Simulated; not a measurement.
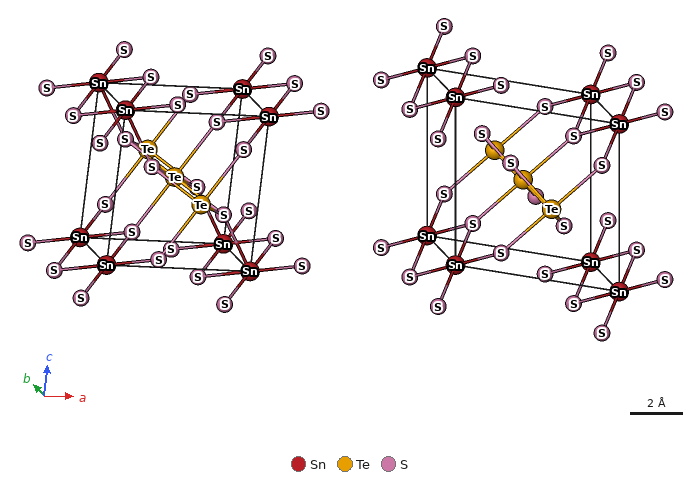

Two geometries of solid SnTeS₄ (built on the CuTeO4-65 type type), drawn at one scale. One is the start of a relaxation, the other its converged end. The picture is a ball-and-stick view of the cell of the calculation, seen slightly off an axis.

Method: DFT, PBEsol, plane waves, PAW. Set-up: plane-wave cutoff 420 eV; k-point mesh 4 × 6 × 4; occupations fermi dirac; smearing width 0.03 eV; no spin polarisation; cell and atoms relaxed; force threshold 0.01 eV/Å; at most 120 steps.

> Which of the two is the end point?

The left one is the relaxed one. Over 14 accepted moves (15 points after the start) the energy falls by 265 meV per atom. The largest force component goes from 0.12 to 0.0067 eV/Å. Pressure: −3.70 GPa at the start and 0.00 GPa at the end. At 1 point the geometry stayed and the basis and grid were re-selected for the new cell (energy shift of 0.6 meV per atom at most each time). The largest moves relative to the cell, 0.62 Å, are those of S atoms. Te and Sn stay in place. The drawn cell changes as follows: a 6.836 → 5.866 Å (−14.2 %), b 4.042 → 3.781 Å (−6.4 %), c 6.836 → 6.299 Å (−7.9 %), β 103.9° → 90.4°; the volume changes by −23.8 %. Some distances before and after: S–Sn 3.635 → 2.631 Å, S–Te 2.601 → 2.714 Å, S–Te 2.673 → 2.624 Å, S–Sn 2.584 → 2.543 Å. New bonds form, among them: S–Sn (3.64 → 2.63 Å). Bond angles that change, for instance: Sn–S–Sn 102.9° → 96.0°, S–Sn–S 77.1° → 84.0°, S–Sn–S 102.9° → 96.0°. The space group stays P2/m (No. 10). The run took 3.3 min on 2 threads of Arm Neoverse N1 (shared host), peak memory 0.58 GiB.
